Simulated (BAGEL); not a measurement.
# C2H6Cl2Si (dichlorodimethylsilane), step by step

Aim: the energy (HF/def2-SV(P)), then the energy (NEVPT2(2,2)/def2-SV(P)) of C2H6Cl2Si (dichlorodimethylsilane). 

The results are computed with BAGEL 1.2.2.

1 further run of the same task is left out (set aside as unsound or not needed).

### Step 1. The molecule

The species is C2H6Cl2Si (11 atoms), meant as a singlet with charge 0. As SMILES, `C[Si](C)(Cl)Cl`. The C3–H11 distance was set to 2.513 Å, away from the relaxed value. At this shape a bond of the SMILES string is far longer than usual.

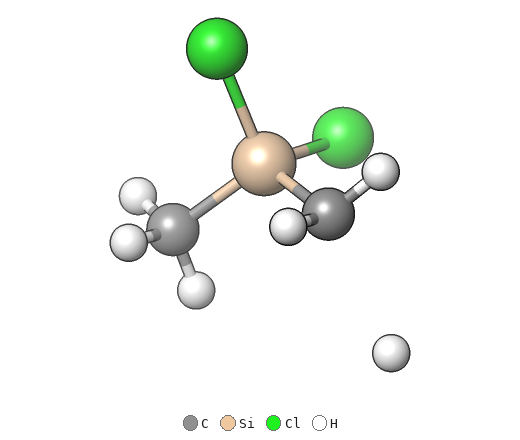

Viewed from a chosen angle; carbon grey, silicon light orange, chlorine green, hydrogen white.

### Step 2. The energy at HF/def2-SV(P) (density fitting with svp-jkfit) (run 1)

Contents of job.json:

```json
{ "bagel": [

{
  "title": "molecule",
  "basis": "def2-sv_p_.json",
  "df_basis": "svp-jkfit",
  "geometry": [
    { "atom": "C", "xyz": [ -1.96316655,  3.03895551,  1.27601678 ] },
    { "atom": "Si", "xyz": [  0.91719180,  3.30436754, -0.68933619 ] },
    { "atom": "C", "xyz": [  3.49570420,  1.12286770,  0.21722213 ] },
    { "atom": "Cl", "xyz": [ -0.04140957,  2.62176067, -4.39631744 ] },
    { "atom": "Cl", "xyz": [  2.24181423,  6.95426017, -0.46498790 ] },
    { "atom": "H", "xyz": [ -1.52115961,  3.44666392,  3.25146088 ] },
    { "atom": "H", "xyz": [ -3.39969856,  4.37408481,  0.63770509 ] },
    { "atom": "H", "xyz": [ -2.74086444,  1.13014315,  1.15106809 ] },
    { "atom": "H", "xyz": [  4.08240747,  1.47915667,  2.16473608 ] },
    { "atom": "H", "xyz": [  5.12855985,  1.38121216, -1.01595645 ] },
    { "atom": "H", "xyz": [  2.03825860, -3.38342235, -0.13587131 ] }
  ]
},
{
  "title": "hf"
},
{
  "title": "print",
  "file": "orbitals.molden",
  "orbitals": true
}

]}
```

The basis set def2-SV(P) is read from a file made from the Basis Set Exchange's data (not shown).

Command:

```console
BAGEL_NUM_THREADS=1 BAGEL job.json > job.out
```

What it wrote:

```text
* using 1 threads per process

  ===============================================================
  ===============================================================

  *** Geometry ***

  { "atom" : "C", "xyz" : [     -1.963167,      3.038956,      1.276017 ] },
  { "atom" : "Si", "xyz" : [      0.917192,      3.304368,     -0.689336 ] },
  { "atom" : "C", "xyz" : [      3.495704,      1.122868,      0.217222 ] },
  { "atom" : "Cl", "xyz" : [     -0.041410,      2.621761,     -4.396317 ] },
  { "atom" : "Cl", "xyz" : [      2.241814,      6.954260,     -0.464988 ] },
  { "atom" : "H", "xyz" : [     -1.521160,      3.446664,      3.251461 ] },
  { "atom" : "H", "xyz" : [     -3.399699,      4.374085,      0.637705 ] },
  { "atom" : "H", "xyz" : [     -2.740864,      1.130143,      1.151068 ] },
  { "atom" : "H", "xyz" : [      4.082407,      1.479157,      2.164736 ] },
  { "atom" : "H", "xyz" : [      5.128560,      1.381212,     -1.015956 ] },
  { "atom" : "H", "xyz" : [      2.038259,     -3.383422,     -0.135871 ] },

  Number of auxiliary basis functions:      642

  Since a DF basis is specified, we compute 2- and 3-index integrals:
    o Being stored without compression. Storage requirement is 0.045 GB

  Number of basis functions:       94
  Number of electrons      :       66

    * METHOD: MOLECULE                             0.28

  *** RHF ***

  === Nuclear Repulsion ===
   360.5862497938

      * DIIS with orbital gradients will be used.

  === RHF iteration (def2-sv_p_.json) ===
      0      -1286.40725026          0.01334240           0.10
      1      -1286.55365575          0.00888779           0.09
      2      -1286.62030819          0.00181984           0.09
      3      -1286.62426879          0.00091276           0.09
      4      -1286.62518238          0.00012244           0.09
      5      -1286.62522264          0.00004260           0.10
      6      -1286.62522643          0.00001360           0.09
      7      -1286.62522677          0.00000315           0.09
      8      -1286.62522679          0.00000120           0.09
      9      -1286.62522679          0.00000042           0.09
     10      -1286.62522679          0.00000020           0.09
     11      -1286.62522679          0.00000011           0.09
     12      -1286.62522679          0.00000004           0.10
     13      -1286.62522679          0.00000001           0.10
     14      -1286.62522679          0.00000001           0.09
    * SCF iteration converged.

    * Permanent dipole moment:
           (   -0.100086,    -0.174314,    -0.766841) a.u.

    * METHOD: HF                                   1.63

    * METHOD: PRINT                                0.01

  ===============================================================
```

Run time: 2.1 s. Hardware: 1 thread of AMD EPYC 9R45 (Zen 5), shared host; peak memory 0.19 GiB.

### Step 3. The energy at NEVPT2(2,2)/def2-SV(P) (density fitting with svp-jkfit) (run 2)

Contents of nevpt2.json:

```json
{ "bagel" : [

{
  "title" : "molecule",
  "basis" : "def2-sv_p_.json",
  "df_basis" : "svp-jkfit",
  "angstrom" : false,
  "geometry" : [
    { "atom" : "C", "xyz" : [ -1.96316655,  3.03895551,  1.27601678 ] },
    { "atom" : "Si", "xyz" : [  0.91719180,  3.30436754, -0.68933619 ] },
    { "atom" : "C", "xyz" : [  3.49570420,  1.12286770,  0.21722213 ] },
    { "atom" : "Cl", "xyz" : [ -0.04140957,  2.62176067, -4.39631744 ] },
    { "atom" : "Cl", "xyz" : [  2.24181423,  6.95426017, -0.46498790 ] },
    { "atom" : "H", "xyz" : [ -1.52115961,  3.44666392,  3.25146088 ] },
    { "atom" : "H", "xyz" : [ -3.39969856,  4.37408481,  0.63770509 ] },
    { "atom" : "H", "xyz" : [ -2.74086444,  1.13014315,  1.15106809 ] },
    { "atom" : "H", "xyz" : [  4.08240747,  1.47915667,  2.16473608 ] },
    { "atom" : "H", "xyz" : [  5.12855985,  1.38121216, -1.01595645 ] },
    { "atom" : "H", "xyz" : [  2.03825860, -3.38342235, -0.13587131 ] }
  ]
},
{
  "title" : "hf",
  "charge" : 0
},
{
  "title" : "nevpt2",
  "nstate" : 1,
  "nact" : 2,
  "nclosed" : 32,
  "charge" : 0,
  "active" : [33, 34],
  "maxiter" : 200,
  "natocc" : true,
  "ncore" : 17
},
{
  "title" : "print",
  "file" : "orbitals.molden",
  "orbitals" : true
}

]}
```

The basis set def2-SV(P) is read from a file made from the Basis Set Exchange's data (not shown).

Command:

```console
BAGEL_NUM_THREADS=1 BAGEL nevpt2.json > nevpt2.out
```

What it wrote:

```text
* using 1 threads per process

  ===============================================================
  ===============================================================

  *** Geometry ***

  { "atom" : "C", "xyz" : [     -1.963167,      3.038956,      1.276017 ] },
  { "atom" : "Si", "xyz" : [      0.917192,      3.304368,     -0.689336 ] },
  { "atom" : "C", "xyz" : [      3.495704,      1.122868,      0.217222 ] },
  { "atom" : "Cl", "xyz" : [     -0.041410,      2.621761,     -4.396317 ] },
  { "atom" : "Cl", "xyz" : [      2.241814,      6.954260,     -0.464988 ] },
  { "atom" : "H", "xyz" : [     -1.521160,      3.446664,      3.251461 ] },
  { "atom" : "H", "xyz" : [     -3.399699,      4.374085,      0.637705 ] },
  { "atom" : "H", "xyz" : [     -2.740864,      1.130143,      1.151068 ] },
  { "atom" : "H", "xyz" : [      4.082407,      1.479157,      2.164736 ] },
  { "atom" : "H", "xyz" : [      5.128560,      1.381212,     -1.015956 ] },
  { "atom" : "H", "xyz" : [      2.038259,     -3.383422,     -0.135871 ] },

  Number of auxiliary basis functions:      642

  Since a DF basis is specified, we compute 2- and 3-index integrals:
    o Being stored without compression. Storage requirement is 0.045 GB

  Number of basis functions:       94
  Number of electrons      :       66

    * METHOD: MOLECULE                             0.28

  *** RHF ***

  === Nuclear Repulsion ===
   360.5862497938

      * DIIS with orbital gradients will be used.

  === RHF iteration (def2-sv_p_.json) ===
      0      -1286.40725026          0.01334240           0.11
      1      -1286.55365575          0.00888779           0.09
      2      -1286.62030819          0.00181984           0.10
      3      -1286.62426879          0.00091276           0.10
      4      -1286.62518238          0.00012244           0.09
      5      -1286.62522264          0.00004260           0.09
      6      -1286.62522643          0.00001360           0.09
      7      -1286.62522677          0.00000315           0.09
      8      -1286.62522679          0.00000120           0.09
      9      -1286.62522679          0.00000042           0.09
     10      -1286.62522679          0.00000020           0.09
     11      -1286.62522679          0.00000011           0.09
     12      -1286.62522679          0.00000004           0.09
     13      -1286.62522679          0.00000001           0.09
     14      -1286.62522679          0.00000001           0.10
    * SCF iteration converged.

    * Permanent dipole moment:
           (   -0.100086,    -0.174314,    -0.766841) a.u.

    * METHOD: HF                                   1.65

    * freezing 17 orbitals
  ---------------------------
      CASSCF calculation
  ---------------------------

    ==== Active orbitals : =====
         Orbital 33
         Orbital 34
    ============================

    * nstate   :      1
    * nclosed  :     32
    * nact     :      2
    * nvirt    :     60
  === CASSCF iteration (def2-sv_p_.json) ===

    * Using the second-order algorithm

      0  0     -1286.69002902     4.31e-03      0.02

      1  0     -1286.71407904     7.27e-04      0.50

      2  0     -1286.71455168     1.64e-04      0.48

      3  0     -1286.71456671     3.61e-05      0.52

      4  0     -1286.71456741     7.95e-06      0.51

      5  0     -1286.71456744     1.75e-06      0.54

      6  0     -1286.71456744     3.87e-07      0.51

      7  0     -1286.71456744     8.52e-08      0.47

      8  0     -1286.71456744     1.88e-08      0.43

      9  0     -1286.71456744     4.14e-09      0.42

    * Second-order optimization converged. *

     guess   0:   closed 1.                   open ..

  === FCI iteration ===

      0  0     -1286.61411786     9.08e-02      0.00
      1  0     -1286.71400077     7.41e-03      0.00
      2  0 *   -1286.71456744     1.12e-16      0.00

     * ci vector, state   0, <S^2> = 0.0000
       2.     0.8749274016
       .2    -0.4842541089

  === DF-NEVPT2 calculation ===

    * 3-index integral transformation done
    * assembly done

      NEVPT2 correlation energy:   -0.5829065147      0.16

          (+0)     -0.5404360916
          (+0)'    -0.0084849388
          (+1)     -0.0068176283
          (+1)'    -0.0000000000
          (+2)     -0.0001683573
          (-1)     -0.0266304763
          (-1)'     0.0000000000
          (-2)     -0.0003690223

      NEVPT2 total energy:       -1287.2974739555

    * METHOD: NEVPT2                               4.95

    * METHOD: PRINT                                0.02

  ===============================================================
```

It took 7.2 s on 1 thread of AMD EPYC 9R45 (Zen 5), shared host; peak memory 0.2 GiB.

### Step 4. Outcome

| quantity | value |
| --- | --- |
| run 1, HF/def2-SV(P): total energy | -1286.62523 Eh |
| run 1, HF/def2-SV(P): dipole moment | 2.01 D |
| run 1, HF/def2-SV(P): HOMO energy | -9.35 eV |
| run 1, HF/def2-SV(P): LUMO energy | -0.67 eV |
| run 1, HF/def2-SV(P): HOMO–LUMO gap | 8.68 eV |
| run 2, NEVPT2(2,2)/def2-SV(P): total energy | -1287.29747 Eh |

One bond (run 1, HF/def2-SV(P)) is far stretched, which a spin-restricted single reference describes badly; a broken-symmetry solution may lie lower.
